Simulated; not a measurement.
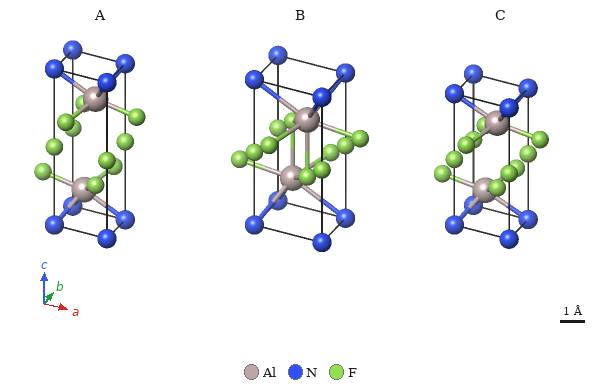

3 geometries from one relaxation of a crystal of Al2NF3 (a generated structure, set up in P-3m1) (coarse preliminary run), in shuffled order. Style: ball-and-stick. Shown: the cell of the calculation, slightly off an axis.

All numbers below come from DFT PBE, scalar-relativistic, plane waves, PAW. Settings: plane-wave cutoff 420 eV; k-point mesh 6 × 6 × 4; occupations gaussian; smearing width 0.1 eV; no spin polarisation; cell and atoms relaxed; force threshold 0.04 eV/Å; at most 70 steps.

Question: Order the frames from highest to lowest energy.

Answer: B, C, A. They are steps 0, 4, 13, at +1101 meV per atom, +175 meV per atom relative to the last. The largest moves relative to the cell, 0.56 Å, are those of F atoms. By element the largest moves are F 0.56 Å, Al 0.52 Å. N stays in place. The volume changes by −35.1 %, with a = b 3.952 → 3.073 Å (−22.2 %), c 6.296 → 6.762 Å (+7.4 %). Among the contacts that change: Al–F 2.467 → 3.734 Å, Al–N 2.780 → 2.133 Å, Al–F 2.373 → 1.893 Å. The space group stays P-3m1 (No. 164). After 11 accepted moves (13 points after the start) the energy has fallen by 1101 meV per atom. Largest force component: 0.46 eV/Å at the start, 0.00062 eV/Å at the end. The pressure goes from −25.73 to 0.04 GPa. The SCF was repeated twice at an unchanged geometry on a basis and grid sized afresh for the cell, which shifted the energy by 1.1 meV per atom at most. Cost: 89 s on 1 thread of Intel(R) Xeon(R) Processor @ 2.50GHz (Skylake/Cascade Lake) (shared host), peak memory 0.39 GiB.
